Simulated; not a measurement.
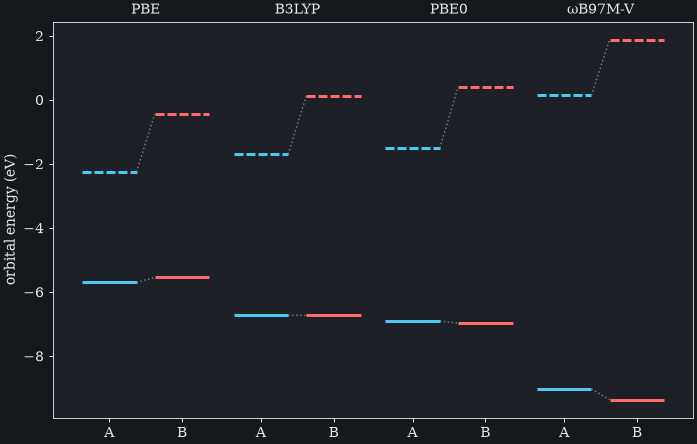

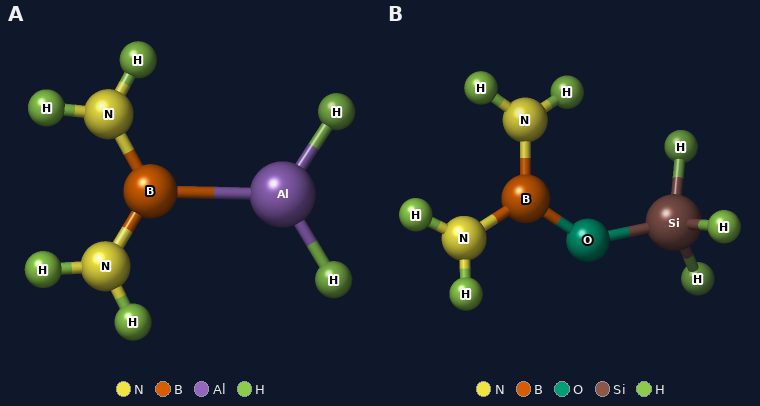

One change: A, AlBN₂H₆ (SMILES N[B](N)[AlH2]), becomes B, BSiN₂H₇O (SMILES NB(N)O[SiH3]). AlH₂ on B is replaced by SiH₃O (bound through O). HOMO (solid) and LUMO (dashed) computed in def2-TZVPP at PBE0-D4/def2-TZVP geometries, both minima by their frequencies, gas phase. Empty levels above zero depend strongly on the basis.

> What does the change do to HOMO and LUMO?

PBE: the HOMO rises by 0.15 eV, the LUMO rises by 1.80 eV, and the separation goes from 3.45 to 5.10 eV. B3LYP: the HOMO hardly moves, the LUMO rises by 1.82 eV, and the separation goes from 5.03 to 6.85 eV. PBE0: the HOMO falls by 0.06 eV, the LUMO rises by 1.89 eV, and the separation goes from 5.41 to 7.36 eV. ωB97M-V: the HOMO falls by 0.34 eV, the LUMO rises by 1.74 eV, and the separation goes from 9.17 to 11.25 eV.

> Do the functionals agree on the effect?

Not on every direction; the HOMO shift lies between −0.34 and 0.15 eV and the LUMO shift between 1.74 and 1.89 eV, while the separations themselves differ by up to 6.1 eV between functionals.

Caveats: one conformer of each flexible molecule.
